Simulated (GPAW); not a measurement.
**SbP (buckled honeycomb monolayer): changed settings of a GW run in GPAW**

A base run on SbP (buckled honeycomb monolayer), then changed inputs.

Method: PBE and many-body steps on it, plane waves, in GPAW 26.7.0.

### Step 1. Set-up

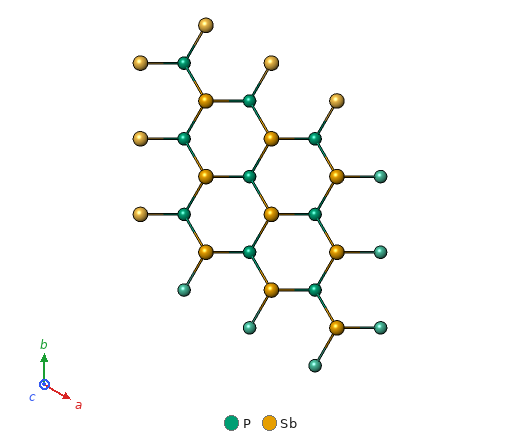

Start, viewed from above; phosphorus teal, antimony orange. 3×3×1 cells are drawn. Some periodic images of atoms are drawn too.

The cell holds 2 atoms: 1 P and 1 Sb. Its edges and angles: a = 3.727 Å, b = 3.727 Å, c = 12.300 Å, α = 90.0°, β = 90.0°, γ = 120.0°. Vacuum lies along c.

Coordinates:

```
P Sb
1.0
     3.72748    0.00000    0.00000
    -1.86374    3.22810    0.00000
     0.00000    0.00000   12.30000
P Sb
1 1
Direct
  0.33333 0.66667 0.44166
  0.66667 0.33333 0.55834
```

The structure was relaxed with PBE. The runs that relaxed it are not among those shown. Spin-orbit coupling is left out unless a step names it.

### Step 2. Base

This step: GPAW 26.7.0; G0W0 on PBE, plane waves, PAW.

Now the one-shot GW correction: screening in the RPA, then the self-energy of the levels asked for.

File run.py:

```python
import json
import numpy as np
from gpaw.mpi import world
from gpaw.response.g0w0 import G0W0

gw = G0W0('full.gpw',
    filename='gw',
    kpts=[0, 5],
    bands=(8, 12),
    ecut=24,
    nbands=39,
    truncation='2D',
    integrate_gamma='sphere',
    q0_correction=True,
    frequencies={'type': 'nonlinear', 'domega0': 0.15, 'omega2': 15.0},
    eta=0.1,
    nblocksmax=True)
gw.calculate()
res = {mode: {k: v for k, v in r.items() if k != 'sigma_eskwn'}
       for mode, r in gw.all_results.items()}

if world.rank == 0:
    with open('result.json', 'w') as f:
        json.dump(res, f, default=lambda x: x.tolist())
```

Started as:

```
mpirun -n 4 gpaw python run.py
```

Numbers of over 12 decimals in the logs are rounded to 6 here.

Output:

```text
Using integrator: PointIntegrator
NonLinearFrequencyDescriptor(from 0.000 to 49.988 eV, 141 points)
Nonperiodic BCs:  [False False  True]
Using integrator: PointIntegrator
NonLinearFrequencyDescriptor(from 0.000 to 49.988 eV, 141 points)
Nonperiodic BCs:  [False False  True]
Applying analytical 2D correction to W:
    Evaluating Gamma point contribution to W on a 15x15x1 grid
  ___  _ _ _
 |   || | | |
 | | || | | |
 |__ ||_____|
 |___|

BZ k-points: Symmetries present (total): 6

  [... matrices ...]
81 k-points: 9 x 9 x 1 Monkhorst-Pack grid
12 k-points in the irreducible part of the Brillouin zone
       k-points in crystal coordinates                weights
   0:     0.00000000    0.00000000    0.00000000          1/81
   1:     0.11111111    0.00000000    0.00000000          6/81
   2:     0.22222222   -0.11111111    0.00000000          6/81
   3:     0.22222222    0.00000000    0.00000000          6/81
   4:     0.33333333   -0.11111111    0.00000000         12/81
   5:     0.33333333    0.00000000    0.00000000          6/81
   6:     0.33333333    0.33333333    0.00000000          2/81
   7:     0.44444444   -0.22222222    0.00000000          6/81
   8:     0.44444444   -0.11111111    0.00000000         12/81
   9:     0.44444444    0.00000000    0.00000000          6/81
          ...
  11:     0.44444444    0.44444444    0.00000000          6/81

Distributing spins, k-points and bands (1 x 2 x 4) over 1 process
Number of blocks: 4

Quasi particle states:
k-points (IBZ indices): [0, 5]
Band range: (8, 12)
  [... matrices ...]
Computational parameters:
Plane wave cut-off: 24 eV
Number of bands: 39
Coulomb cutoff: 2D
Broadening: 0.1 eV

fxc modes: GW
Kernel: RPA
Using full-frequency real axis integration
Summing all q:

Calculating screened Coulomb potential
2D Coulomb truncation
NonLinearFrequencyDescriptor(from 0.000 to 49.988 eV, 141 points)
Removing empty qpoint cache files...

Calculating chi0 body with:
    Ground state adapter containing:
    Number of spins: 1
    Number of kpoints: 81
    Number of irreducible kpoints: 12
    Number of completely occupied states: 10
    Number of partially occupied states: 10
    Occupied states memory: 3.84521484375 M / cpu

    Linear response parametrization:
    q_c: [0.0, 0.0, 0.0]
    Number of frequency points: 141
    Planewave cutoff: 24.0
    Number of bands: 39
    Number of planewaves: 51
    Broadening (eta): 0.1
    comm.size: 4
    kncomm.size: 1
    blockcomm.size: 4

    Memory estimate of potentially large arrays:
        chi0_wGG: 1.399006 M / cpu
Integrating chi0 body.

Symmetries of q_c:
    Direct symmetries (Uq -> q): 6
    Indirect symmetries (TUq -> q): 6
In total 12 allowed symmetries.

  [... matrices ...]
12 groups of equivalent kpoints. 85.185185% reduction.

Integral kind: spectral function
Integrating chi0 head and wings.

Symmetries of q_c:
    Direct symmetries (Uq -> q): 6
    Indirect symmetries (TUq -> q): 6
In total 12 allowed symmetries.

  [... matrices ...]
12 groups of equivalent kpoints. 85.185185% reduction.

Integral kind: spectral function wings

Calculating chi0 body with:
    Ground state adapter containing:
    Number of spins: 1
    Number of kpoints: 81
    Number of irreducible kpoints: 12
    Number of completely occupied states: 10
    Number of partially occupied states: 10
    Occupied states memory: 3.84521484375 M / cpu

[... the further q-points ...]

Results:
f:      Occupation numbers
eps:     KS-eigenvalues [eV]
vxc:     KS vxc [eV]
exx:     Exact exchange [eV]
sigma:   Self-energies [eV]
dsigma:  Self-energy derivatives
Z:       Renormalization factors
qp:      QP-energies [eV]

k-point 0 (0): (0.000, 0.000, 0.000)                GW
band       f     eps     vxc     exx   sigma  dsigma       Z      qp
                                                                   GW
   8   1.000  -1.843 -14.369 -15.600   1.514  -0.333   0.750  -1.631
   9   1.000  -1.843 -14.369 -15.600   1.514  -0.333   0.750  -1.631
  10   0.000   0.496 -13.232  -9.198  -2.298  -0.300   0.769   1.831
  11   0.000   1.846 -13.437  -8.939  -2.522  -0.367   0.731   3.291

k-point 1 (5): (0.333, 0.000, 0.000)                GW
band       f     eps     vxc     exx   sigma  dsigma       Z      qp
                                                                   GW
   8   1.000  -3.209 -13.649 -15.557   1.966  -0.361   0.735  -3.166
   9   1.000  -2.287 -12.760 -14.599   1.724  -0.368   0.731  -2.371
  10   0.000  -0.108 -11.419  -7.964  -2.078  -0.315   0.761   0.939
  11   0.000   1.956 -10.875  -6.668  -2.727  -0.350   0.741   3.053
```

The job ended after 46 s (4 MPI ranks of Arm Neoverse V1, shared host; peak memory 1.9 GiB).

Numbers from this step:

| Quantity | Value |
| --- | --- |
| G0W0 gap on the points computed | 2.570 eV |
| least direct G0W0 gap on the computed points | 3.310 eV |
| Z at the valence top | 0.7503 |
| Z at the conduction bottom | 0.7607 |
| starting gap on the mesh | 1.735 eV |
| k of the valence top | 0, 0, 0 |
| k of the conduction bottom | 0.3333, 0, 0 |

The gap on the mesh goes from 1.74 eV to 2.57 eV, a correction of +0.83 eV.

### Step 3. Point outside the list

run.py: that of step 2 with these lines changed.

```diff
@@ -7,6 +7,6 @@
     filename='gw',
-    kpts=[0, 5],
+    kpts=[17],
     bands=(8, 12),
-    ecut=24,
-    nbands=39,
+    ecut=32,
+    nbands=60,
     truncation='2D',
```

Started as:

```
mpirun -n 4 gpaw python run.py
```

Output:

```text
Using integrator: PointIntegrator
NonLinearFrequencyDescriptor(from 0.000 to 57.370 eV, 149 points)
Nonperiodic BCs:  [False False  True]
Using integrator: PointIntegrator
NonLinearFrequencyDescriptor(from 0.000 to 57.370 eV, 149 points)
Nonperiodic BCs:  [False False  True]
Applying analytical 2D correction to W:
    Evaluating Gamma point contribution to W on a 15x15x1 grid
  ___  _ _ _
 |   || | | |
 | | || | | |
 |__ ||_____|
 |___|

--- the script ended with ---
IndexError: index 17 is out of bounds for axis 0 with size 12
```

It took 13 s on 4 MPI ranks; peak memory 0.67 GiB.

The run stopped with an error after 13 s.

The program's words: IndexError: index 17 is out of bounds for axis 0 with size 12

The fault put into this input: point outside the list.

### Step 4. The runs together

Times are wall times on 4 MPI ranks of Arm Neoverse V1, shared host, good to a factor of about two.

```tsv
run	mesh	bands	screening cutoff (eV)	DFT gap (eV)	gap on the mesh (eV)	direct (eV)	time
base	9×9×1	39	24	1.735	2.570	3.310	46 s
```

### Step 5. Summary of results

| Quantity | Value |
| --- | --- |
| base | 2.570 eV |
| known limits | not at the basis limit; no spin-orbit coupling |

What this shows: Bands and cutoff are finite, so the gap is not at the basis limit. The miss can reach some tenths of an eV and take either sign; the mesh is an error of its own. These stock PAW sets were not made for GW. In the G0W0 run levels were corrected at 2 k points alone, so a gap called «on the mesh» is the least over those, and an edge elsewhere would be missed. Mesh or cutoff lie under what a gap needs, so these runs test behaviour and cost; their gaps are not to be quoted. The many-body steps are scalar-relativistic: spin-orbit coupling is not in them.

[Paths, hosts, dates, memory and timing lines, banners, echoed tables and standing remarks are left out of the program output.]

[Logs are printed without paths, hosts, clocks, repeated set-up lines and the standing remarks that a program may print on its own settings, such as how far it seeks lower states.]

[Runs of the session that timed out or met a known fault of the program may be left out.]

[Hosts, paths, dates, database ids (printed as entryN), source tags and the programs' standing remarks are cut or masked in the printed files.]
